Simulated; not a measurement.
# ClF3Ti: molecular dynamics

Purpose: to follow the molecule's vibrations and see whether its bonds hold. The start is relaxed first. Runs: 250 steps of 2 fs under a Langevin thermostat, set from 2000 K to 500 K by a schedule; 40 steps of 8 fs under a Nosé-Hoover thermostat at 1500 K.

Program: an electronic-structure code. Level of theory: RKS PBE0/def2-SVP. These are calculated values, not measurements.

### 1 Starting point

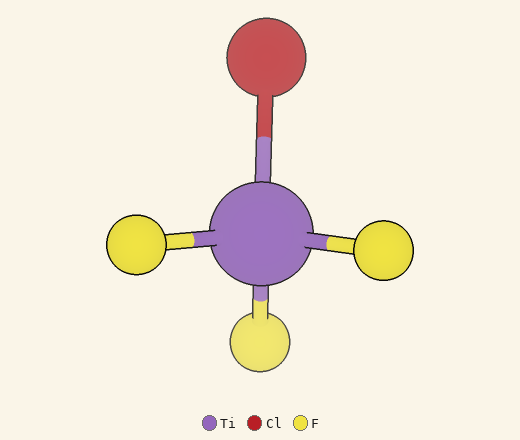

The starting structure, seen from a free direction (titanium purple, chlorine red, fluorine yellow).

Structure file:

```xyz
5

Ti    0.0000    0.0000    0.0000
Cl    0.0000    0.0000    2.3700
F     1.7257    0.0000   -0.6094
F    -0.8619    1.4933   -0.6094
F    -0.8619   -1.4933   -0.6094
```

### 2 Relaxing the start

input.yaml

```yaml
crystal:
  periodic: [false, false, false]
  atoms:
    - { symbol: Ti, position_ang: [0.0, 0.0, 0.0] }
    - { symbol: Cl, position_ang: [0.0, 0.0, 2.37] }
    - { symbol: F, position_ang: [1.7257, 0.0, -0.6094] }
    - { symbol: F, position_ang: [-0.8619, 1.4933, -0.6094] }
    - { symbol: F, position_ang: [-0.8619, -1.4933, -0.6094] }
basis:
  gaussian: { orbitals: def2-SVP }
hamiltonian:
  xc: pbe0
relax:
  f_tol: 0.02
  max_steps: 40
output:
  orbitals: {}
```

Command:

```sh
$ dft run input.yaml --threads 2 --pin off --max-ram 3072MiB --backend cpu --events-out ev --progress --plain --runs-dir out
```

Log, shortened:

```text
Warning: RAYON_NUM_THREADS=2 ignored (pool sized by the plan → 2); use --threads N
[...]
Functional definition: PBE0
[...]
984 factors; integrals over basis functions are off by at most 1.5e-4 eV
[...]
mean field -43764.66949958 eV, -1608.3219393510 hartree, gradient 4.1e-5 eV, S^2 0.000000; 0 other end points of the search recorded, 0 dependent functions left out
[...]
reference -43764.66957686 eV, -1608.3219421912 hartree; 33, 33 occupied and 58, 58 virtual orbitals, 984 factors
relax step   1: F+E_penalty+E_count = -43764.66949958 eV  Δ(F+E_penalty+E_count) = +0.000e0 eV  max|allowed force component| = 3.012e0 eV/Å  Δτ_max = 0.0000 Å  (33 SCF iters, accepted)
[...]
relax step   3: F+E_penalty+E_count = -43765.51875750 eV  Δ(F+E_penalty+E_count) = -4.824e-2 eV  max|allowed force component| = 9.086e-2 eV/Å  Δτ_max = 0.0247 Å  (35 SCF iters, accepted)
[...]
relax step   4: F+E_penalty+E_count = -43765.51937181 eV  Δ(F+E_penalty+E_count) = -6.143e-4 eV  max|allowed force component| = 1.894e-2 eV/Å  Δτ_max = 0.0093 Å  (28 SCF iters, accepted)
984 factors; integrals over basis functions are off by at most 3.2e-4 eV
mean field -43765.51937181 eV, -1608.3531715796 hartree, gradient 9.6e-6 eV, S^2 0.000000; 1 other end points of the search recorded, 0 dependent functions left out
[...]
reference -43765.51945217 eV, -1608.3531745327 hartree; 33, 33 occupied and 58, 58 virtual orbitals, 984 factors
Total energy: -43765.51945217 eV, -1608.3531745327 hartree
Atom 0 at     0.000426     0.000000     0.023133 Å, force    -0.000048    -0.000000     0.018938 eV/Å
Atom 1 at     0.000113    -0.000000     2.197254 Å, force     0.000013     0.000000    -0.005338 eV/Å
Atom 2 at     1.620355     0.000000    -0.559342 Å, force    -0.007226     0.000000    -0.004531 eV/Å
Atom 3 at    -0.809497     1.402798    -0.559623 Å, force     0.003631    -0.006123    -0.004534 eV/Å
Atom 4 at    -0.809497    -1.402798    -0.559623 Å, force     0.003631     0.006123    -0.004534 eV/Å
Dipole moment:     0.000049    -0.000000    -0.008657 e Å
```

It took 13 s on 2 threads of Arm Neoverse V1, shared host; peak memory 0.21 GiB.

Step by step:

| step | energy from step 1 (eV) | largest force component (eV/Å) |
| --- | --- | --- |
| 1 | 0.0000 | 3.0122 |
| 2 | -0.8010 | 1.4581 |
| 3 | -0.8493 | 0.0909 |
| 4 | -0.8499 | 0.0189 |

Step 1 is the start.

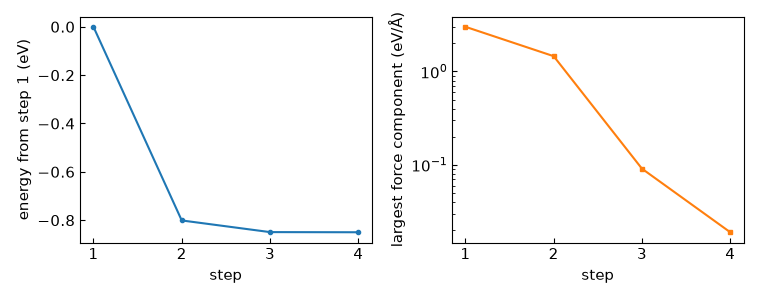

How energy and force went from step to step.

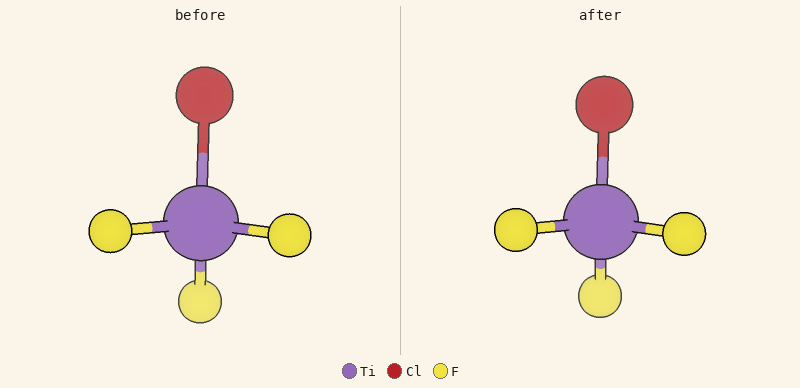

Before and after, at one scale.

After: Bond lengths: Ti1–Cl2 2.174 Å, Ti1–F3 1.721 Å, Ti1–F4 1.721 Å, Ti1–F5 1.721 Å. Angles: Cl2–Ti1–F3 109.8°, Cl2–Ti1–F4 109.8°, Cl2–Ti1–F5 109.8°, F3–Ti1–F4 109.2°, F3–Ti1–F5 109.2°, F4–Ti1–F5 109.2°.

### 3 Run 1

250 steps of 2 fs under a Langevin thermostat, set from 2000 K to 500 K by a schedule, from the relaxed start.

input.yaml

```yaml
crystal:
  periodic: [false, false, false]
  atoms:
    - { symbol: Ti, position_ang: [0.000426, 0.0, 0.023133] }
    - { symbol: Cl, position_ang: [0.000113, 0.0, 2.197254] }
    - { symbol: F, position_ang: [1.620355, 0.0, -0.559342] }
    - { symbol: F, position_ang: [-0.809497, 1.402798, -0.559623] }
    - { symbol: F, position_ang: [-0.809497, -1.402798, -0.559623] }
basis:
  gaussian: { orbitals: def2-SVP }
hamiltonian:
  xc: pbe0
md:
  timestep: 2.0
  n_steps: 250
  ensemble: nvt_langevin
  temperature: 2000.0
  initial_velocities: maxwell_boltzmann
  seed: 5815
  friction: 0.005
  temperature_schedule:
    - { n_steps: 62, end_temperature: 2000.0 }
    - { n_steps: 188, end_temperature: 500.0 }
```

Command:

```sh
$ dft run input.yaml --threads 2 --pin off --max-ram 3072MiB --backend cpu --events-out ev --progress --plain --runs-dir out
```

Log, shortened:

```text
Warning: RAYON_NUM_THREADS=2 ignored (pool sized by the plan → 2); use --threads N
[...]
Functional definition: PBE0
[...]
982 factors; integrals over basis functions are off by at most 1.7e-4 eV
[...]
mean field -43765.51936931 eV, -1608.3531714875 hartree, gradient 2.5e-5 eV, S^2 0.000000; 0 other end points of the search recorded, 0 dependent functions left out
[...]
reference -43765.51944967 eV, -1608.3531744407 hartree; 33, 33 occupied and 58, 58 virtual orbitals, 982 factors
md step     0: t =     0.00 fs  T =  1600.0 K (target 2000.0 K)  F+E_penalty+E_count = -43765.51936931 eV  E_kin = 1.034080 eV  (30 SCF iters)
[...]
md step    18: t =    36.00 fs  T =   909.2 K (target 2000.0 K)  F+E_penalty+E_count = -43764.68562609 eV  E_kin = 0.587596 eV  (35 SCF iters)
[...]
md step    36: t =    72.00 fs  T =  1094.1 K (target 2000.0 K)  F+E_penalty+E_count = -43765.30544732 eV  E_kin = 0.707094 eV  (35 SCF iters)
[...]
md step    54: t =   108.00 fs  T =   802.5 K (target 2000.0 K)  F+E_penalty+E_count = -43764.93710988 eV  E_kin = 0.518661 eV  (36 SCF iters)
[...]
md step    72: t =   144.00 fs  T =  1099.6 K (target 1924.2 K)  F+E_penalty+E_count = -43765.21982268 eV  E_kin = 0.710697 eV  (30 SCF iters)
md step    73: t =   146.00 fs  T =   989.2 K (target 1916.2 K)  F+E_penalty+E_count = -43765.23553277 eV  E_kin = 0.639307 eV  (35 SCF iters)
```

### 4 More of the same log: dynamics from the start

Output, continued, shortened:

```text
md step    74: t =   148.00 fs  T =  1162.3 K (target 1908.2 K)  F+E_penalty+E_count = -43765.25871336 eV  E_kin = 0.751195 eV  (35 SCF iters)
[...]
md step    98: t =   196.00 fs  T =  1010.0 K (target 1716.8 K)  F+E_penalty+E_count = -43765.26094512 eV  E_kin = 0.652768 eV  (34 SCF iters)
[...]
md step   122: t =   244.00 fs  T =   753.2 K (target 1525.3 K)  F+E_penalty+E_count = -43764.81833324 eV  E_kin = 0.486763 eV  (37 SCF iters)
[...]
md step   146: t =   292.00 fs  T =  1216.9 K (target 1333.8 K)  F+E_penalty+E_count = -43765.10500474 eV  E_kin = 0.786459 eV  (36 SCF iters)
[...]
md step   170: t =   340.00 fs  T =  1369.4 K (target 1142.3 K)  F+E_penalty+E_count = -43765.05767407 eV  E_kin = 0.885029 eV  (35 SCF iters)
md step   171: t =   342.00 fs  T =  1514.3 K (target 1134.3 K)  F+E_penalty+E_count = -43765.07917082 eV  E_kin = 0.978717 eV  (36 SCF iters)
```

### 5 The log goes on: dynamics from the start

Output, continued, shortened:

```text
md step   172: t =   344.00 fs  T =  1603.0 K (target 1126.3 K)  F+E_penalty+E_count = -43765.11033953 eV  E_kin = 1.036033 eV  (35 SCF iters)
[...]
md step   191: t =   382.00 fs  T =  1516.2 K (target 974.7 K)  F+E_penalty+E_count = -43765.07018304 eV  E_kin = 0.979908 eV  (35 SCF iters)
[...]
md step   210: t =   420.00 fs  T =   988.2 K (target 823.1 K)  F+E_penalty+E_count = -43765.10447351 eV  E_kin = 0.638662 eV  (35 SCF iters)
[...]
md step   229: t =   458.00 fs  T =   514.9 K (target 671.5 K)  F+E_penalty+E_count = -43765.22542186 eV  E_kin = 0.332803 eV  (36 SCF iters)
[...]
md step   248: t =   496.00 fs  T =   641.6 K (target 519.9 K)  F+E_penalty+E_count = -43765.45597594 eV  E_kin = 0.414650 eV  (35 SCF iters)
md step   249: t =   498.00 fs  T =   671.5 K (target 512.0 K)  F+E_penalty+E_count = -43765.44005143 eV  E_kin = 0.433980 eV  (35 SCF iters)
[...]
md step   250: t =   500.00 fs  T =   623.8 K (target 504.0 K)  F+E_penalty+E_count = -43765.42052426 eV  E_kin = 0.403145 eV  (31 SCF iters)
Total energy: -43765.42060460 eV, -1608.3495419517 hartree
Atom 0 at     0.218233    -0.176897    -1.465308 Å, force     2.197668    -1.485422     0.376773 eV/Å
Atom 1 at    -0.117460    -1.140711     0.445755 Å, force    -0.030842     0.090719     0.176961 eV/Å
Atom 2 at     0.860728    -1.462846    -2.473460 Å, force    -0.311809     0.868232     0.324316 eV/Å
Atom 3 at     1.313599     1.154623    -1.299942 Å, force    -0.131946    -0.157253    -0.086487 eV/Å
Atom 4 at    -1.256634     0.350231    -2.038756 Å, force    -1.723071     0.683723    -0.791563 eV/Å
Dipole moment:    -0.054578     0.092353    -0.048017 e Å
```

It took 11 min on 2 threads of Arm Neoverse V1, shared host; peak memory 0.21 GiB.

### 6 What the atoms did

One step in 13; energies are changes from step 0:

| time (fs) | T (K) | potential energy change (meV/atom) |
| --- | --- | --- |
| 0.0 | 1600 | 0.0 |
| 26.0 | 1176 | 110.4 |
| 52.0 | 1410 | 121.9 |
| 78.0 | 1530 | 29.4 |
| 104.0 | 766 | 117.5 |
| 130.0 | 553 | 108.2 |
| 156.0 | 849 | 63.0 |
| 182.0 | 853 | 50.4 |
| 208.0 | 1279 | 69.9 |
| 234.0 | 1055 | 92.0 |
| 260.0 | 1191 | 78.5 |
| 286.0 | 986 | 111.0 |
| 312.0 | 1667 | 55.0 |
| 338.0 | 1337 | 96.4 |
| 364.0 | 1328 | 99.6 |
| 390.0 | 1658 | 31.3 |
| 416.0 | 1135 | 62.0 |
| 442.0 | 501 | 84.9 |
| 468.0 | 515 | 42.3 |
| 494.0 | 644 | 12.2 |
| 500.0 | 624 | 19.8 |

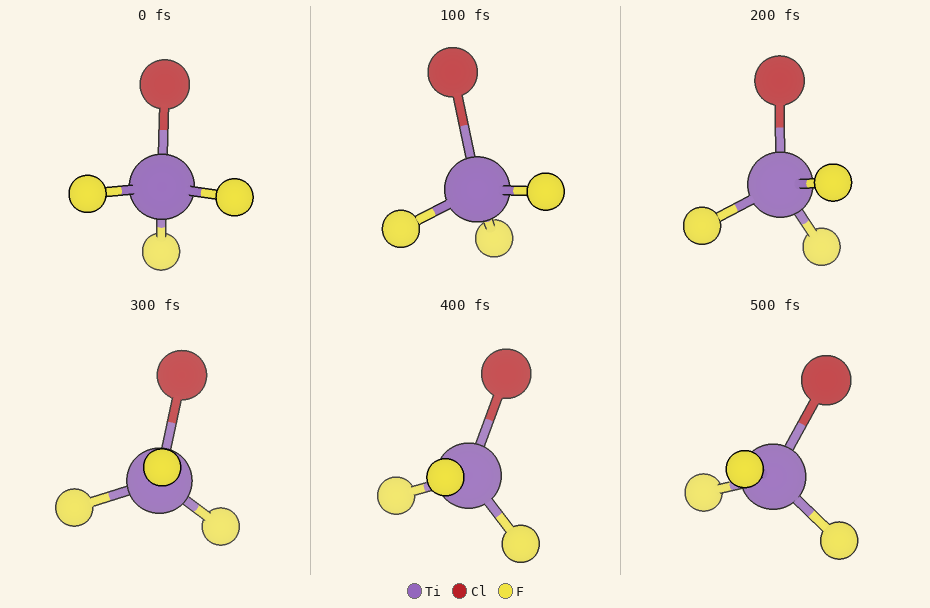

Six frames of the run, seen from a free direction. Sticks join atoms within a bonding distance in each frame.

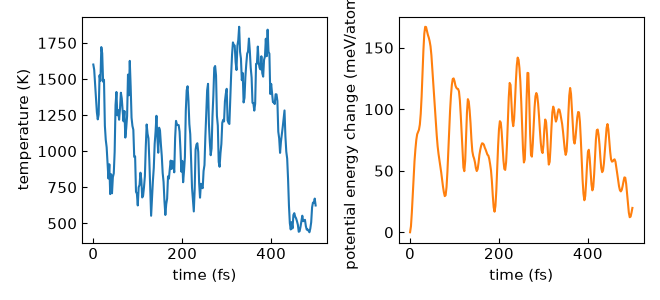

Time series of the run, each on its own scale.

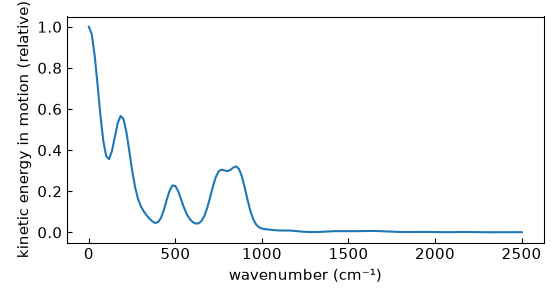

Power spectrum of the mass-weighted velocities; a run of 500 fs resolves no finer than about 130 cm⁻¹.

(Part 1 of 2 ends here.)
